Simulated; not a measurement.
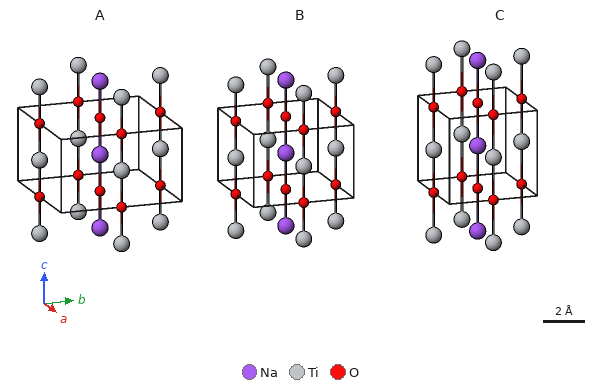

3 geometries from one relaxation of crystalline NaTi2O3 (a generated structure, set up in P4/mmm) (coarse preliminary run), in shuffled order. A ball-and-stick model of the cell of the calculation, seen slightly off an axis.

The calculation used DFT PBE, scalar-relativistic, plane waves, PAW. Settings: plane-wave cutoff 420 eV; k-point mesh 4 × 4 × 4; occupations gaussian; smearing width 0.1 eV; collinear spin; cell and atoms relaxed; force threshold 0.04 eV/Å; at most 70 steps.

Order the frames from highest to lowest energy.

C, B, A. They are steps 0, 4, 15, at +1117 meV per atom, +237 meV per atom relative to the last. No atom moves by more than 0.005 Å relative to the cell. The volume changes by +62.2 %, with a = b 4.619 → 6.346 Å (+37.4 %), c 4.375 → 3.760 Å (−14.1 %). Some distances before and after: Na–Ti 2.309 → 3.173 Å, Na–O 2.188 → 1.880 Å, O–Ti 2.188 → 1.880 Å. The space group stays P4/mmm (No. 123). After 12 accepted moves (15 points after the start) the energy has fallen by 1117 meV per atom. All forces vanish by symmetry, so only the cell relaxes. Pressure: −5.52 GPa at the start and 0.21 GPa at the end. The SCF was repeated 3 times at an unchanged geometry on a basis and grid sized afresh for the cell, which shifted the energy by 88.7 meV per atom at most. The run may lie on a higher electronic state than the lowest, so the end point isn't shown to be the ground-state structure. The run took 12 min on 1 thread of Intel(R) Xeon(R) Processor @ 2.50GHz (Skylake/Cascade Lake), on a shared host, peak memory 0.53 GiB.

Limits of the set-up: layers or molecules are held without a dispersion correction, so their spacing is unreliable.
